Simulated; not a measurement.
## C: single-point calculation

System: C (slab, 4 atoms in the cell).
Method: DFT, PBE, dispersion d3bj, plane waves, PAW, PAW set soft_1, no spin polarisation.

Some settings of this run were made unusual or wrong on purpose. Figures and captions count atoms from 1; the log counts them from 0 in places.

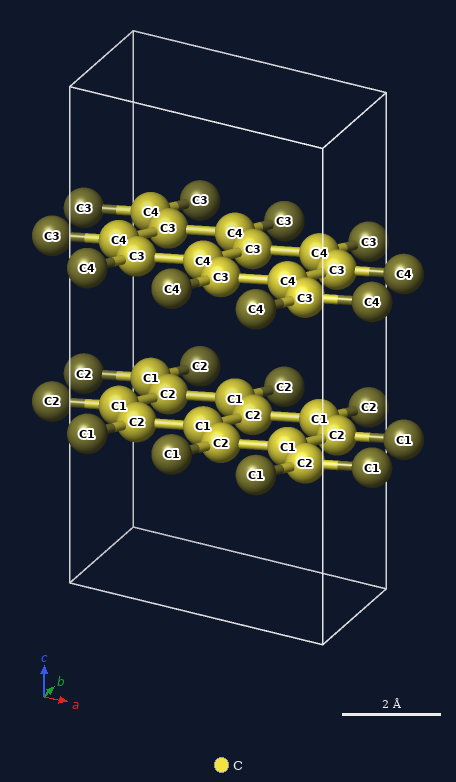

**Figure 1.** The structure (ball-and-stick view of the 3 × 2 repeat of the cell, with the vacuum cut short, seen slightly off an axis; neighbours outside the cell are drawn fainter; atoms are numbered from 1 in the order of the input).

**Input**
```yaml
crystal:
  lattice:
    - [2.4657005876, 0.0, 0.0]
    - [-1.2328502938, 2.135359347, 0.0]
    - [0.0, 0.0, 17.5]
  atoms:
    - { symbol: C, position: [0.3333333333, 0.6666666667, 0.2571428571] }
    - { symbol: C, position: [0.6666666667, 0.3333333333, 0.2571428571] }
    - { symbol: C, position: [0.6666666667, 0.3333333333, 0.4577142857] }
    - { symbol: C, position: [0.3333333333, 0.6666666667, 0.4577142857] }
basis:
  ecutwfc: "120 eV"
kpoints:
  mp_grid: { grid: [15, 15, 1] }
hamiltonian:
  xc: pbe
  pseudopotentials: { kind: paw, paw: { folder: soft_1 } }
  dispersion: d3bj
scf:
  occupations: { method: gaussian, width: 0.1 }
  max_iter: 50
output:
  forces: true
  eigenvalues: true
efield:
  axis: 3
  dipole_correction: true
  ramp_width: 0.04
```

Hardware: 1 thread of Arm Neoverse N1, 24 GiB of memory available, shared host.

Launched with:
```bash
dft run input.yaml --threads 1 --pin off --max-ram 3072MiB --backend cpu --events-out ev --progress --plain --runs-dir out
```

**Output**
```
Warning: basis.ecutwfc = 120 eV is below the records' recommended 420 eV, and the density's cutoff is lower with it unless basis.ecutrho_ratio is high enough to keep the records' density cutoff: compare with a run at a higher cutoff
Engine: dft, aarch64-unknown-linux-gnu
Pseudopotentials: kind: paw
Pseudopotential: C, paw, valence charge 4, recommended cutoff 420 eV (normal), [file]
Functional definition: PBE
  parameter kappa = 0.804
  parameter beta = 0.06672455060314922
  exchange = pbe_x(kappa = kappa, mu = beta*pi^2/3)
  correlation = pbe_c(beta = beta)
Crystal: 4 atoms, lattice volume = 92.140 Å³
Basis set: ecut = 120 eV, 271 PW (Γ), exchange–correlation on 18×18×128 points (8 copies of the dense FFT grid, shifted against one another)
Bands: 12, of which v1, the nominal top of the filled ones, is band 8 counted from 1 (7 counted from 0)
Symmetry: 12 space group operations
k-points: 27 of 225
Non-local potential: C, projectors of the file, l = 0: 2, l = 1: 2, l = 2: 1
PAW form: soft (Blöchl's): semilocal exchange-correlation on the pseudo side does not see the compensation charge
PAW one-centre angular grid: C, 110 points (default); XC on 64 Gauss nodes
Initial density: superposition of atomic densities (neutral atoms: chi_scale 0, normalization atom)
Initial wavefunctions: pseudopotential atomic-orbital guess
Functional: x = pbe(κ = 0.804, μ = 0.2195149727645171), c = pbe(β = 0.06672455060314922)
SCF iter   1: F=—  HF=-977.432400 eV  |F-HF|=—  |Δ(HF+E_count)|=         —  Δρ=9.84e-2  dr2=2.98e0  ethr=3.10e-3  p=-0.000 e·Å  D=-4.58e-4 V/Å  ΔV_dip=0.01 eV  dr2_dipole=8.82e-7  V_vac-E_F(+/−)=5.48/5.47 eV  ⟨swp⟩=5.9  Hψ=2069  notcnv=0
efield: sawtooth ramp at fractional position 0.8374 (placed from the atoms, in the widest stretch of the axis that holds none; the zero of the levels goes with the place), width 0.0400; the density the first Hamiltonian is built on has a dipole p = -0.000 e·Å; the dipole correction subtracts the counter field D = -4.58e-4 V/Å, which shifts the + side's vacuum level by +0.01 eV against the − side's; the planar-averaged density in the ramp window peaks in size at 2.0e-4 e/Å³
preconditioner: auto → none  [insulator: Δε(μ)=1.102 eV  Ē_g=16.324 eV  σ=0.100 eV  W_gap=1.00  n_scr=10 (ndim 8)  ℏωp=15.5 eV  f_vac=0.562  D(μ)=0.00/eV (n_scr^D=0)  ε∞_Penn≈1.9]
SCF iter   2: F=—  HF=-977.159106 eV  |F-HF|=—  |Δ(HF+E_count)|=   2.73e-1  Δρ=4.84e-2  dr2=6.73e-1  ethr=3.10e-3  p=0.000 e·Å  D=4.73e-4 V/Å  ΔV_dip=-0.01 eV  dr2_dipole=1.19e-6  V_vac-E_F(+/−)=4.43/4.44 eV  ⟨swp⟩=2.8  Hψ=763  notcnv=0
SCF iter   3: F=—  HF=-977.073067 eV  |F-HF|=—  |Δ(HF+E_count)|=   8.60e-2  Δρ=1.67e-3  dr2=6.71e-3  ethr=3.10e-3  p=-0.001 e·Å  D=-2.85e-3 V/Å  ΔV_dip=0.05 eV  dr2_dipole=4.58e-5  V_vac-E_F(+/−)=4.05/4.00 eV  ⟨swp⟩=2.8  Hψ=576  notcnv=0
SCF iter   4: F=—  HF=-977.074022 eV  |F-HF|=—  |Δ(HF+E_count)|=   9.54e-4  Δρ=1.22e-3  dr2=7.99e-3  ethr=4.19e-5  p=0.003 e·Å  D=5.78e-3 V/Å  ΔV_dip=-0.10 eV  dr2_dipole=1.62e-4  V_vac-E_F(+/−)=3.78/3.88 eV  ⟨swp⟩=2.6  Hψ=768  notcnv=0
SCF iter   5: F=—  HF=-977.072006 eV  |F-HF|=—  |Δ(HF+E_count)|=   2.02e-3  Δρ=1.89e-4  dr2=1.24e-4  ethr=4.19e-5  p=-0.001 e·Å  D=-2.72e-3 V/Å  ΔV_dip=0.05 eV  dr2_dipole=4.36e-5  V_vac-E_F(+/−)=3.98/3.94 eV  ⟨swp⟩=2.0  Hψ=468  notcnv=0
SCF iter   6: F=—  HF=-977.072051 eV  |F-HF|=—  |Δ(HF+E_count)|=   4.44e-5  Δρ=1.77e-4  dr2=2.44e-4  ethr=7.75e-7  p=0.002 e·Å  D=4.73e-3 V/Å  ΔV_dip=-0.08 eV  dr2_dipole=1.06e-4  V_vac-E_F(+/−)=3.92/4.00 eV  ⟨swp⟩=2.3  Hψ=519  notcnv=0
SCF iter   7: F=—  HF=-977.071977 eV  |F-HF|=—  |Δ(HF+E_count)|=   7.38e-5  Δρ=1.59e-5  dr2=4.32e-7  ethr=7.75e-7  p=0.000 e·Å  D=3.43e-4 V/Å  ΔV_dip=-0.01 eV  dr2_dipole=8.65e-8  V_vac-E_F(+/−)=3.95/3.96 eV  ⟨swp⟩=2.0  Hψ=457  notcnv=0
SCF iter   8: F=—  HF=-977.077826 eV  |F-HF|=—  |Δ(HF+E_count)|=   5.85e-3  Δρ=2.07e-5  dr2=4.82e-7  ethr=6.25e-10  p=0.000 e·Å  D=2.16e-4 V/Å  ΔV_dip=-0.00 eV  dr2_dipole=4.99e-8  V_vac-E_F(+/−)=3.95/3.95 eV  ⟨swp⟩=10.6  Hψ=2121  notcnv=0
SCF iter   9: F=—  HF=-977.077826 eV  |F-HF|=—  |Δ(HF+E_count)|=   1.25e-8  Δρ=1.45e-5  dr2=2.08e-7  ethr=2.70e-9  p=0.000 e·Å  D=1.87e-4 V/Å  ΔV_dip=-0.00 eV  dr2_dipole=2.08e-8  V_vac-E_F(+/−)=3.95/3.95 eV  ⟨swp⟩=1.0  Hψ=324  notcnv=0
SCF iter  10: F=-977.077826 eV  HF=-977.077826 eV  |F-HF|=2.48e-8  |Δ(HF+E_count)|=   5.20e-8  Δρ=6.03e-6  dr2=4.50e-8  ethr=6.25e-10  p=0.000 e·Å  D=1.17e-4 V/Å  ΔV_dip=-0.00 eV  dr2_dipole=3.29e-9  V_vac-E_F(+/−)=3.95/3.96 eV  ⟨swp⟩=6.7  Hψ=1537  notcnv=0
WARN: efield: at this solve's end the planar-averaged density reaches 1.28e-4 e/Å³ inside the ramp window [0.7803, 0.9346] (bound 1e-5 e/Å³); the window's nearer edge stands 5.64 Å from this solve's nearest atom along the axis. Its work functions, free energy, forces, stress, dipole, levels and responses can be off, and this figure does not tell by how much. The cell may have no vacuum along `efield.axis`. A short vacuum, a low `basis.ecutwfc` or `basis.ecutrho_ratio` and negative occupations (`scf.occupations.method`) can put density there. See the manual's quickstart, § The vacuum guard
SCF 1 converged in 10 iterations: F = -977.077826 eV  dr2 = 4.50e-8
  greatest PAW one-centre occupation: 0.683 electrons in one spin orbital (limit 2), on the C atom at site 1 (counted from 0), in its partial waves of l = 0
```

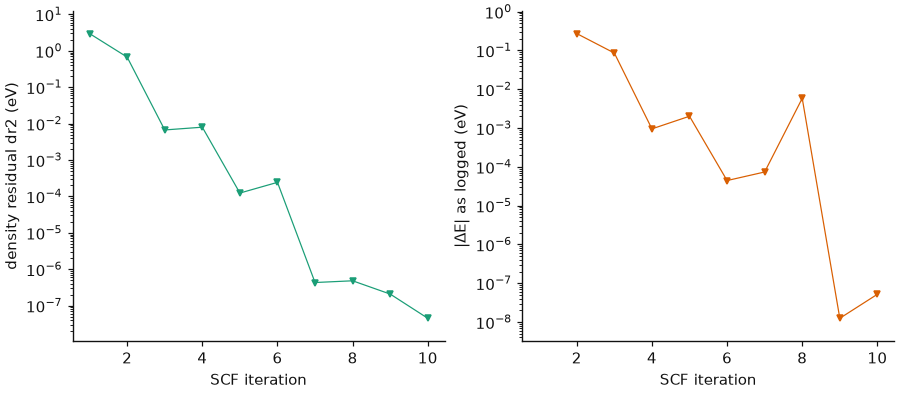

**Figure 2.** Convergence of the self-consistent field: density residual dr2 and size of the energy change against the SCF iteration. The residual falls almost steadily, with no more than small rises.

```
SCF converged after 10 iterations
Free energy (F): -977.077826 eV
Harris-Foulkes:  -977.077826 eV  (|F-HF|=2.48e-8)
Internal energy: -977.077826 eV  (E = F + TS)
E sigma→0 (E₀):  -977.077826 eV
Fermi energy:    0.907998 eV
Dipole field:    D = 0.000231 V/Å  (p = 0.000118 e·Å, saw-weighted, corrected)
Work function:   Φ+ = 3.9491 eV (in doubt: plateau slope 2.3e-2 eV/Å)   Φ− = 3.9560 eV (in doubt: plateau slope 2.1e-2 eV/Å)
Levels:          The Fermi level and band energies are counted from a zero that moves with the ramp; work functions are not
Vacuum region:   at the solve's end the planar-averaged density reaches 1.28e-4 e/Å³ inside the ramp window [0.7803, 0.9346] (bound 1e-5 e/Å³)
--- Per-component energies (eV) ---
  E_band       = -151.373746
  E_kinetic    = 346.992552
  E_local      = -5822.879578  (includes V_loc(G=0)·N_el)
  E_nonlocal   = 73.044178
  E_hartree    = 2754.525704
  E_xc         = -196.129276
  E_vxc        = -242.248712  (∫ρ·V_xc dr)
  E_paw        = -385.941750  (= ΣΔE_a)
  E_vpaw       = -15.327738  (= ΣTr[D̂ρ^β])
  E_aug_tail   = 0.002927  (compensation charges beyond the density's cutoff)
  E_efield     = 0.000000  (sawtooth field / dipole correction)
  E_vefield    = 0.000000  (∫n·V_field dr)
  E_ewald      = 2253.772239
  E_disp       = -0.464823  (pairwise vdW)
  E_smearing   = -0.000000  (= −TS)
  E_closure    = 0.000000  (closes the sum)
  Σ components = -977.077826   (vs F -977.077826, Δ=0.00e0)
--- Forces (eV/Å), atoms counted from 1 ---
  atom   1  C      0.00000000    -0.00000000    -0.05228140
  atom   2  C      0.00000000     0.00000000    -0.05228140
  atom   3  C      0.00000000     0.00000000     0.05273707
  atom   4  C      0.00000000    -0.00000000     0.05273707
  max |Σ_I F_I| component: 9.11e-4 eV/Å
--- Band table (eV; the first three rows and the last of 27) ---
  k-point 0: bands = ["-21.4985", "-21.4129", "-7.6587", "-6.8079", "-1.5252", "-1.5252", "-1.3205", "-1.3205", "3.2728", "3.9429", "4.4754", "6.4334"]
  k-point 1: bands = ["-21.3854", "-21.3003", "-7.5352", "-6.6470", "-2.1078", "-2.0084", "-1.8243", "-1.6159", "3.4162", "4.0890", "4.6200", "6.5786"]
  k-point 2: bands = ["-21.0450", "-20.9720", "-7.1388", "-6.2010", "-4.0801", "-3.8870", "-2.4442", "-2.3317", "3.8449", "4.5232", "5.0528", "7.0101"]
  k-point 26: bands = ["-14.1923", "-14.1923", "-14.1636", "-14.1636", "-10.2430", "-10.2127", "0.3476", "0.3476", "1.4855", "1.4855", "9.5080", "11.3706"]
```

**Outcome**

```csv
quantity,value
outcome,converged
electrons treated,16
free energy,−977.0778 eV
Fermi energy,0.908 eV
gap on the k-point mesh,1.13 eV
largest force (length of the vector),0.053 eV/Å
wall time,1.9 s
peak memory,0.23 GiB
```

**Diagnosis**

A setting was made wrong on purpose: a cutoff far too low (`basis.ecutwfc`). The plane-wave basis is far from complete, so energies, forces and above all the stress are wrong. The run converged all the same; its numbers are those of the faulty input and shouldn't be used. The program warns: the cutoff is below the recommended one; the density in the vacuum is higher than it should be, so vacuum levels may be off.
